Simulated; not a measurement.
# Li started on a Ga site and Li started on a Ga site in perovskite LaGaO3, 40 atoms, charge 0

Wanted: geometry and frontier levels of the defect cell, compared across PBEsol, HSE06 and r²SCAN.

Method: density functional theory, PAW datasets, plane waves.

## (1) The starting cell

40 atoms (8 La, 2 Li, 6 Ga, 24 O); a = 7.729 Å, b = 7.729 Å, c = 7.729 Å, α = 90.00°, β = 90.00°, γ = 90.00°. All atoms were shaken off their sites by about 0.02 Å along each axis. Defect site 1: (0.250, 0.250, 0.250). Defect site 2: (0.250, 0.250, 0.750).

Plan of the steps: (2) PBEsol relaxation at the single k point (¼, ¼, ¼), on 8 threads of Intel Xeon Platinum 8259CL at 2.50GHz; (3) HSE06 single point at the single k point (¼, ¼, ¼), on 8 threads of Intel Xeon Platinum 8259CL at 2.50GHz; (4) r²SCAN single point at the single k point (¼, ¼, ¼), on 8 threads of Intel Xeon Platinum 8259CL at 2.50GHz.

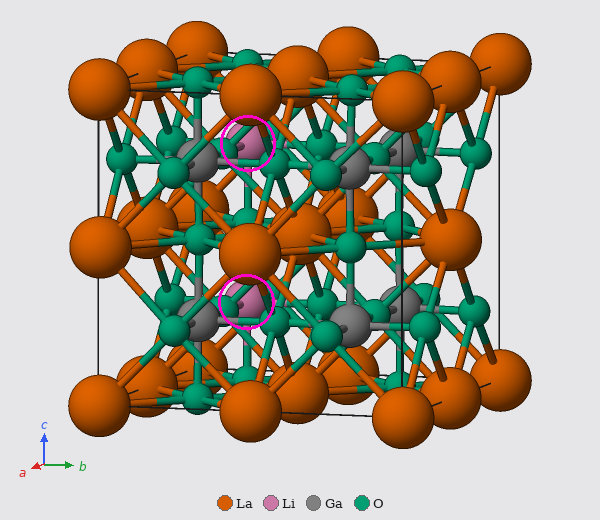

The starting cell, seen slightly off an axis (lanthanum orange, lithium pink, gallium grey, oxygen teal). Rings mark the defect. Atoms on faces are repeated.

## (2) PBEsol relaxation in the fixed cell

Input file in.yaml:

```yaml
crystal:
  lattice:
    - [7.729308, 0.000000, 0.000000]
    - [0.000000, 7.729308, 0.000000]
    - [0.000000, 0.000000, 7.729308]
  atoms:
    - { symbol: La, position: [0.995882, 0.002171, 0.998031] }
    - { symbol: La, position: [0.996397, 0.005984, 0.499561] }
    - { symbol: La, position: [0.001409, 0.502058, 0.000364] }
    - { symbol: La, position: [0.000433, 0.499533, 0.497132] }
    - { symbol: La, position: [0.498248, 0.998129, 0.000791] }
    - { symbol: La, position: [0.501586, 0.000337, 0.502296] }
    - { symbol: La, position: [0.502818, 0.496639, 0.999323] }
    - { symbol: La, position: [0.496749, 0.503717, 0.501818] }
    - { symbol: Li, position: [0.249645, 0.247433, 0.247190] }
    - { symbol: Li, position: [0.245205, 0.250446, 0.748596] }
    - { symbol: Ga, position: [0.250702, 0.754067, 0.249485] }
    - { symbol: Ga, position: [0.244254, 0.751118, 0.747040] }
    - { symbol: Ga, position: [0.746784, 0.247364, 0.249201] }
    - { symbol: Ga, position: [0.751839, 0.247178, 0.753635] }
    - { symbol: Ga, position: [0.748071, 0.748751, 0.250476] }
    - { symbol: Ga, position: [0.748707, 0.746379, 0.749911] }
    - { symbol: O, position: [0.248770, 0.250079, 0.995936] }
    - { symbol: O, position: [0.246450, 0.250724, 0.495548] }
    - { symbol: O, position: [0.251355, 0.752516, 0.997785] }
    - { symbol: O, position: [0.247665, 0.748066, 0.504411] }
    - { symbol: O, position: [0.748050, 0.245871, 0.000483] }
    - { symbol: O, position: [0.751348, 0.253209, 0.504581] }
    - { symbol: O, position: [0.744193, 0.753177, 0.994184] }
    - { symbol: O, position: [0.754298, 0.751340, 0.499147] }
    - { symbol: O, position: [0.002979, 0.250767, 0.245764] }
    - { symbol: O, position: [0.002568, 0.248387, 0.744742] }
    - { symbol: O, position: [0.998628, 0.751651, 0.246481] }
    - { symbol: O, position: [0.004282, 0.751016, 0.757298] }
    - { symbol: O, position: [0.501674, 0.250336, 0.249029] }
    - { symbol: O, position: [0.505354, 0.248162, 0.747361] }
    - { symbol: O, position: [0.503685, 0.750546, 0.255378] }
    - { symbol: O, position: [0.497068, 0.747740, 0.750404] }
    - { symbol: O, position: [0.250335, 0.997146, 0.246197] }
    - { symbol: O, position: [0.249381, 0.001801, 0.745411] }
    - { symbol: O, position: [0.249127, 0.498007, 0.250125] }
    - { symbol: O, position: [0.252296, 0.495924, 0.751726] }
    - { symbol: O, position: [0.747801, 0.994334, 0.254889] }
    - { symbol: O, position: [0.749524, 0.998093, 0.748849] }
    - { symbol: O, position: [0.750273, 0.501866, 0.253232] }
    - { symbol: O, position: [0.746068, 0.499461, 0.751803] }
  symmetry: { detect: false }
kpoints:
  mp_grid: { grid: [1, 1, 1], shift: [0.25, 0.25, 0.25] }
hamiltonian:
  xc: pbesol
scf:
  occupations: { method: fermi_dirac, width: 0.01 }
relax:
  f_tol: 0.03
  max_steps: 80
  escape_saddle: false
  adjacent_minimum: "off"
output:
  forces: true
  eigenvalues: true
  populations: true
```

Launch:

```
$ dft run in.yaml --threads 8 --pin off --max-ram 13300MiB --runs-dir r --events-out ev --progress --plain
```

Standard output:

```text
La: projections on atomic orbitals take those of the free atom [Kr 4d10] 4f0 5s2 5p6 5d1 6s2, of charge +0.00 (hamiltonian.pseudopotentials.projection_atoms); the dataset's partial waves leave at most 1.9e-5 of an orbital's norm unspanned inside its sphere
Pseudopotentials: kind: paw
Functional definition: PBEsol
  exchange = pbesol_x
  correlation = pbesol_c
Crystal: 40 atoms, lattice volume = 461.766 Å³
Basis set: ecut = 420 eV, 9045 PW (Γ), exchange–correlation on 108×108×108 points (8 copies of the dense FFT grid, shifted against one another)
Bands: 198, of which v1, the nominal top of the filled ones, is band 158 counted from 1 (157 counted from 0)
Symmetry: 1 space group operations
k-points: 1
Non-local potential: La, projectors of the file, l = 0: 3, l = 1: 2, l = 2: 2, l = 3: 3
Non-local potential: Li, projectors of the file, l = 0: 3, l = 1: 2, l = 2: 1
Non-local potential: Ga, projectors of the file, l = 0: 2, l = 1: 2, l = 2: 3, l = 3: 1
Non-local potential: O, projectors of the file, l = 0: 2, l = 1: 2, l = 2: 1
PAW form: soft (Blöchl's): semilocal exchange-correlation on the pseudo side does not see the compensation charge
PAW frozen core: La, regenerated for the run's functional, and the local potential with it (the file was generated under x = pbe(κ = 0.804, μ = 0.2195149727645171), c = pbe(β = 0.06672455060314922))
PAW frozen core: Ga, regenerated for the run's functional, and the local potential with it (the file was generated under x = pbe(κ = 0.804, μ = 0.2195149727645171), c = pbe(β = 0.06672455060314922))
PAW frozen core: O, regenerated for the run's functional, and the local potential with it (the file was generated under x = pbe(κ = 0.804, μ = 0.2195149727645171), c = pbe(β = 0.06672455060314922))
PAW one-centre angular grid: La, 590 points (default); XC on 64 Gauss nodes
PAW one-centre angular grid: Li, 110 points (default); XC on 64 Gauss nodes
PAW one-centre angular grid: Ga, 590 points (default); XC on 64 Gauss nodes
PAW one-centre angular grid: O, 110 points (default); XC on 64 Gauss nodes
Initial density: superposition of atomic densities (neutral atoms: chi_scale 0, normalization atom), corrected by the library's trained network
Initial wavefunctions: pseudopotential atomic-orbital guess
Functional: x = pbesol(κ = 0.804, μ = 0.12345679012345678), c = pbesol(β = 0.046)
SCF iter   1: F=—  HF=-85655.790325 eV  |F-HF|=—  |Δ(HF+E_count)|=         —  Δρ=4.13e-2  dr2=8.89e0  ethr=1.77e-3  ⟨swp⟩=4.0  Hψ=658  notcnv=0
preconditioner: auto → Resta (q_TF=auto, 2.561 Å⁻¹)  ε∞=6.8  [insulator: Δε(μ)=0.065 eV  Ē_g=12.352 eV  σ=0.010 eV  W_gap=0.93  n_scr=122 (ndim 8)  ℏωp=29.7 eV  f_vac=0.000  D(μ)=14.16/eV (n_scr^D=92)  ε∞_Penn≈6.8]
SCF iter   2: F=—  HF=-85654.863865 eV  |F-HF|=—  |Δ(HF+E_count)|=   9.26e-1  Δρ=2.23e-2  dr2=1.25e0  ethr=1.77e-3  ⟨swp⟩=3.0  Hψ=368  notcnv=0  defer=27
SCF iter   3: F=—  HF=-85654.732472 eV  |F-HF|=—  |Δ(HF+E_count)|=   1.31e-1  Δρ=9.14e-3  dr2=2.36e-1  ethr=3.96e-4  ⟨swp⟩=2.0  Hψ=176  notcnv=0  defer=27
SCF iter   4: F=—  HF=-85654.696562 eV  |F-HF|=—  |Δ(HF+E_count)|=   3.59e-2  Δρ=5.78e-3  dr2=1.13e-1  ethr=7.47e-5  ⟨swp⟩=4.0  Hψ=189  notcnv=0  defer=27
SCF iter   5: F=—  HF=-85654.686163 eV  |F-HF|=—  |Δ(HF+E_count)|=   1.04e-2  Δρ=1.47e-3  dr2=1.38e-2  ethr=3.58e-5  ⟨swp⟩=2.0  Hψ=182  notcnv=0  defer=27
SCF iter   6: F=—  HF=-85654.686357 eV  |F-HF|=—  |Δ(HF+E_count)|=   1.94e-4  Δρ=8.78e-4  dr2=2.21e-3  ethr=4.35e-6  ⟨swp⟩=2.0  Hψ=364  notcnv=0  defer=27
SCF iter   7: F=—  HF=-85654.686128 eV  |F-HF|=—  |Δ(HF+E_count)|=   2.29e-4  Δρ=5.74e-4  dr2=1.38e-3  ethr=7.01e-7  ⟨swp⟩=3.0  Hψ=323  notcnv=0  defer=27
SCF iter   8: F=—  HF=-85654.686084 eV  |F-HF|=—  |Δ(HF+E_count)|=   4.42e-5  Δρ=2.90e-4  dr2=2.63e-4  ethr=4.38e-7  ⟨swp⟩=1.0  Hψ=171  notcnv=0  defer=27
SCF iter   9: F=—  HF=-85654.686070 eV  |F-HF|=—  |Δ(HF+E_count)|=   1.38e-5  Δρ=1.29e-4  dr2=8.42e-5  ethr=8.33e-8  ⟨swp⟩=1.0  Hψ=171  notcnv=0  defer=27
SCF iter  10: F=-85654.686060 eV  HF=-85654.686068 eV  |F-HF|=8.19e-6  |Δ(HF+E_count)|=   1.72e-6  Δρ=4.63e-5  dr2=1.03e-5  ethr=7.12e-9  ⟨swp⟩=11.0  Hψ=849  notcnv=0
SCF 1 converged in 10 iterations: F = -85654.686060 eV  dr2 = 1.03e-5
relax step   1: F+E_penalty+E_count = -85654.68606020 eV  Δ(F+E_penalty+E_count) = +0.000e0 eV  max|allowed force component| = 1.416e0 eV/Å  Δτ_max = 0.0000 Å  (10 SCF iters, dr2 threshold 2.25e-5 eV, accepted)
[... from here on, the SCF cycles and remarks between the steps are left out ...]
relax step   2: F+E_penalty+E_count = -85655.27924834 eV  Δ(F+E_penalty+E_count) = -5.932e-1 eV  max|allowed force component| = 6.308e-1 eV/Å  Δτ_max = 0.1951 Å  (14 SCF iters, dr2 threshold 1.00e-4 eV, accepted)
relax step   3: F+E_penalty+E_count = -85655.83926487 eV  Δ(F+E_penalty+E_count) = -5.600e-1 eV  max|allowed force component| = 4.812e-1 eV/Å  Δτ_max = 0.2000 Å  (10 SCF iters, dr2 threshold 2.49e-5 eV, accepted)
relax step   4: F+E_penalty+E_count = -85656.26492813 eV  Δ(F+E_penalty+E_count) = -4.257e-1 eV  max|allowed force component| = 8.429e-1 eV/Å  Δτ_max = 0.1939 Å  (9 SCF iters, dr2 threshold 4.59e-5 eV, accepted)
relax step   5: F+E_penalty+E_count = -85656.54166749 eV  Δ(F+E_penalty+E_count) = -2.767e-1 eV  max|allowed force component| = 7.004e-1 eV/Å  Δτ_max = 0.1951 Å  (9 SCF iters, dr2 threshold 1.00e-4 eV, accepted)
relax step   6: F+E_penalty+E_count = -85657.12265567 eV  Δ(F+E_penalty+E_count) = -5.810e-1 eV  max|allowed force component| = 1.284e-1 eV/Å  Δτ_max = 0.2000 Å  (9 SCF iters, dr2 threshold 1.00e-4 eV, accepted)
relax step   7: F+E_penalty+E_count = -85657.23975347 eV  Δ(F+E_penalty+E_count) = -1.171e-1 eV  max|allowed force component| = 1.055e-1 eV/Å  Δτ_max = 0.2000 Å  (11 SCF iters, dr2 threshold 1.03e-6 eV, accepted)
relax step   8: F+E_penalty+E_count = -85657.30745668 eV  Δ(F+E_penalty+E_count) = -6.770e-2 eV  max|allowed force component| = 8.942e-2 eV/Å  Δτ_max = 0.1127 Å  (10 SCF iters, accepted)
relax step   9: F+E_penalty+E_count = -85657.31696069 eV  Δ(F+E_penalty+E_count) = -9.504e-3 eV  max|allowed force component| = 2.338e-2 eV/Å  Δτ_max = 0.0385 Å  (7 SCF iters, dr2 threshold 5.39e-6 eV, accepted)
relax step  10: F+E_penalty+E_count = -85657.31696082 eV  Δ(F+E_penalty+E_count) = -1.325e-7 eV  max|allowed force component| = 2.345e-2 eV/Å  Δτ_max = 0.0000 Å  (6 SCF iters, accepted)
SCF converged after 6 iterations
Free energy (F): -85657.316961 eV
Harris-Foulkes:  -85657.316961 eV  (|F-HF|=4.37e-11)
Internal energy: -85657.310143 eV  (E = F + TS)
E sigma→0 (E₀):  -85657.313552 eV
Entropy (-TS):   -0.006818 eV (-0.170 meV/atom)
Fermi energy:    10.435212 eV
--- Per-component energies (eV) ---
  E_band       = 218.591401
  E_kinetic    = 6499.048189
  E_local      = -20755.341727  (includes V_loc(G=0)·N_el)
  E_nonlocal   = 4487.674256
  E_hartree    = 8886.043636
  E_xc         = -3297.261439
  E_vxc        = -3813.836095  (∫ρ·V_xc dr)
  E_paw        = -58083.543810  (= ΣΔE_a)
  E_vpaw       = -3971.098441  (= ΣTr[D̂ρ^β])
  E_aug_tail   = 0.057722  (compensation charges beyond the density's cutoff)
  E_ewald      = -23401.367822
  E_core_change = 7.380852  (= ΣΔE_core)
  E_smearing   = -0.006818  (= −TS)
  E_closure    = 0.000000  (closes the sum)
  Σ components = -85657.316961   (vs F -85657.316961, Δ=0.00e0)
--- Forces (eV/Å), atoms counted from 1 ---
  atom   1  La    -0.01166652     0.00736650    -0.01180761
  atom   2  La     0.00278046    -0.01186392     0.02167729
  atom   3  La    -0.00229726     0.01012608     0.00521195
  atom   4  La    -0.00436456     0.00742160    -0.01400561
  atom   5  La     0.00767479    -0.01460630     0.01695106
  atom   6  La     0.00192377    -0.01027265    -0.00896559
  atom   7  La    -0.00473151     0.01374688    -0.02344894
  atom   8  La     0.00358160    -0.01616278     0.01644140
  atom   9  Li    -0.00059245    -0.00258506    -0.00010145
  atom  10  Li    -0.00006501    -0.00013737     0.00285890
  atom  11  Ga    -0.00253810     0.00477550     0.00033747
  atom  12  Ga    -0.00094413    -0.00015524    -0.00003928
  atom  13  Ga     0.00262253    -0.00385661     0.00027672
  atom  14  Ga     0.00148342    -0.00272467    -0.00023182
  atom  15  Ga     0.00164230     0.00406523    -0.00064141
  atom  16  Ga     0.00134765     0.00239043     0.00001719
  atom  17  O      0.00389349     0.00315070     0.00352470
  atom  18  O     -0.00169867     0.00376846    -0.00372680
  atom  19  O     -0.00100808     0.00803152     0.01655486
  atom  20  O      0.00154969    -0.01059091    -0.01546724
  atom  21  O     -0.01350712     0.00464313    -0.00241616
  atom  22  O      0.01264494     0.00085387     0.00037013
  atom  23  O      0.00348576    -0.01159112     0.00584266
  atom  24  O     -0.00337243     0.00786217    -0.00627426
  atom  25  O      0.00719896    -0.00977374    -0.00276631
  atom  26  O     -0.00591879    -0.00890757     0.00881640
  atom  27  O     -0.00416699     0.00593798     0.00252700
  atom  28  O      0.00096977     0.00683336    -0.01011646
  atom  29  O     -0.00630794     0.00987799     0.00236417
  atom  30  O      0.00466547     0.00967174    -0.00959687
  atom  31  O      0.00418993    -0.00783545    -0.00076653
  atom  32  O     -0.00138207    -0.00678597     0.01065947
  atom  33  O     -0.01188026    -0.00867709    -0.01877828
  atom  34  O      0.01420690    -0.00935915    -0.01051874
  atom  35  O      0.01228015     0.01004504     0.01433226
  atom  36  O     -0.00986255     0.01438656     0.01089335
  atom  37  O      0.00396513     0.00203638    -0.00799677
  atom  38  O     -0.00672663    -0.00407005    -0.00143501
  atom  39  O     -0.00377362    -0.00065119     0.00617986
  atom  40  O      0.00469925     0.00361736     0.00326564
  max |Σ_I F_I| component: 1.67e-6 eV/Å
--- Band table (eV) ---
  k-point 0: bands = [... 146 lower levels ..., "9.9545", "9.9745", "9.9847", "10.0250", "10.0612", "10.0947", "10.1167", "10.2023", "10.2365", "10.3184", "10.3851", "10.4005", "10.4684", "10.4983", "15.3047", "15.4064", "15.4383", "15.4475", "15.4906", "15.4975", "15.5008", "15.5153", "15.5412", "15.5581", ... 28 higher levels ...]
--- Relaxed structure (10 steps of the walk, 10 accepted, 0 SCFs on fresh bases) ---
  F+E_penalty+E_count = -85657.31696082 eV   max|allowed force component| = 2.345e-2 eV/Å
  atoms:
    - { symbol: La, position: [1.0105926811921366, -0.0008346033036529842, 0.9845703341247332] }
    - { symbol: La, position: [1.0057539898778276, -0.007149745315871295, 0.49119808623219197] }
[... 2 atoms left out ...]
    - { symbol: La, position: [0.4901753979834571, 1.0168236553339454, 0.015633814464837366] }
[... 1 atom left out ...]
    - { symbol: La, position: [0.4934018929343389, 0.5067461013595673, 1.0079925018548626] }
[... 1 atom left out ...]
    - { symbol: Li, position: [0.24955647627292102, 0.24987285494693565, 0.24968107371676643] }
    - { symbol: Li, position: [0.24955866413218133, 0.2497903207645788, 0.7495908050872224] }
[... 6 atoms left out ...]
    - { symbol: O, position: [0.21416732817882297, 0.2261610430660608, 0.9956484822168328] }
[... 7 atoms left out ...]
    - { symbol: O, position: [-0.007447677019230908, 0.22007115034871663, 0.2883415387359186] }
[... 7 atoms left out ...]
    - { symbol: O, position: [0.28638276370466387, 0.9950210439077651, 0.27132073256093653] }
[... 1 atom left out ...]
    - { symbol: O, position: [0.21268528707626422, 0.5045098157580177, 0.22808520836993562] }
    - { symbol: O, position: [0.28815152838217967, 0.5086517321796126, 0.7749061629872166] }
[... 4 atoms left out; the next input holds them all, rounded ...]
--- Löwdin populations: 40 sites ---
  site symbol       q [e]
     0     La     10.0159
     1     La     10.0017
     2     La     10.0254
     3     La     10.0160
     4     La     10.0161
     5     La     10.0256
     6     La     10.0016
     7     La     10.0155
     8     Li      2.2700
     9     Li      2.2699
    10     Ga     12.1546
    11     Ga     12.1528
    12     Ga     12.1558
    13     Ga     12.1549
    14     Ga     12.1526
    15     Ga     12.1515
    16      O      6.5454
    17      O      6.5457
    18      O      6.5683
    19      O      6.5682
    20      O      6.5610
    21      O      6.5610
    22      O      6.5752
    23      O      6.5751
    24      O      6.5481
    25      O      6.5454
    26      O      6.5464
    27      O      6.5514
    28      O      6.5482
    29      O      6.5454
    30      O      6.5462
    31      O      6.5513
    32      O      6.5644
    33      O      6.5654
    34      O      6.5648
    35      O      6.5656
    36      O      6.5804
    37      O      6.5614
    38      O      6.5805
    39      O      6.5614
  spilling = 0.003146 (of n_electrons = 316.000000)
```

Run time: 33 s. Hardware: 8 threads of Intel Xeon Platinum 8259CL at 2.50GHz, shared host; peak memory 1 GiB.

Step by step:

```
accepted step  energy change (eV)  largest force component (eV/Å)  SCF cycles
            1               0.000                           1.416          10
            2              -0.593                           0.631          14
            3              -1.153                           0.481          10
            4              -1.579                           0.843           9
            5              -1.856                           0.700           9
            6              -2.437                           0.128           9
            7              -2.554                           0.105          11
            8              -2.621                           0.089          10
            9              -2.631                           0.023           7
           10              -2.631                           0.023           6
```

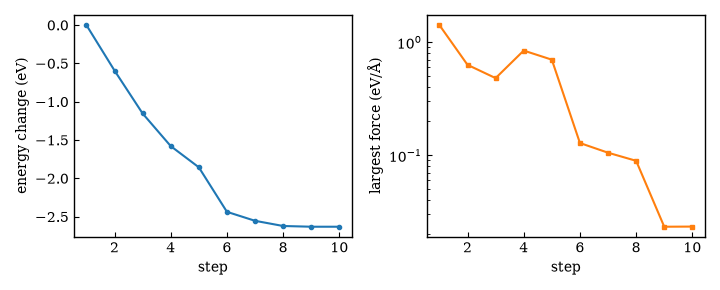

Energy and largest force component along the relaxation.

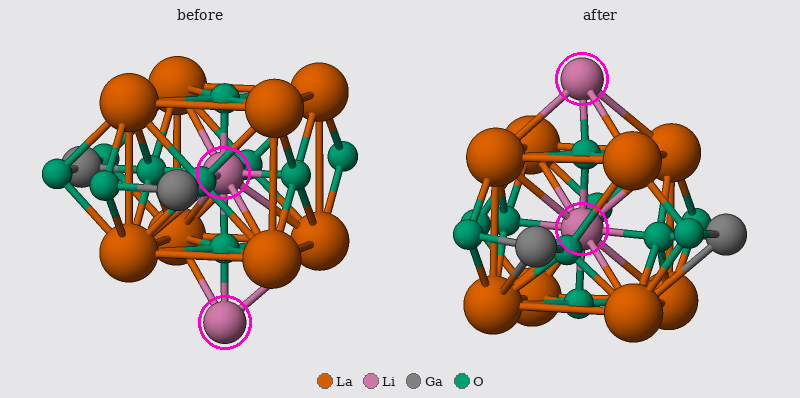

Close-up of the defect before (left) and after (right) the relaxation. The placed atom is ringed.

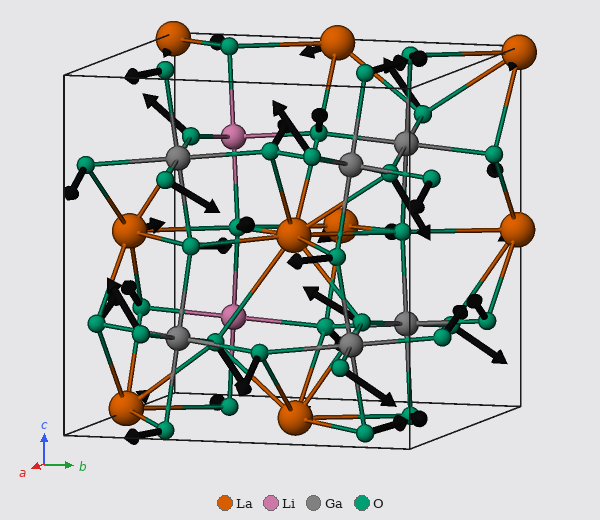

The relaxed cell; black arrows show the larger shifts of the atoms, drawn 4 times longer.

Neighbours of the placed atom Li9, before and after:

```
atom  before (Å)  after (Å)  own shift (Å)
 O18       1.920      1.990          0.350
 O17       1.942      1.991          0.325
 O35       1.937      1.996          0.333
 O33       1.935      1.997          0.340
 O29       1.948      2.021          0.373
 O25       1.907      2.022          0.414
 La5       3.322      3.159          0.195
 La4       3.353      3.159          0.177
```

Spacing of the frontier levels at the single k point (¼, ¼, ¼): 0.07 eV (10.401 to 10.468 eV).

(Part 1 of 3 ends here.)
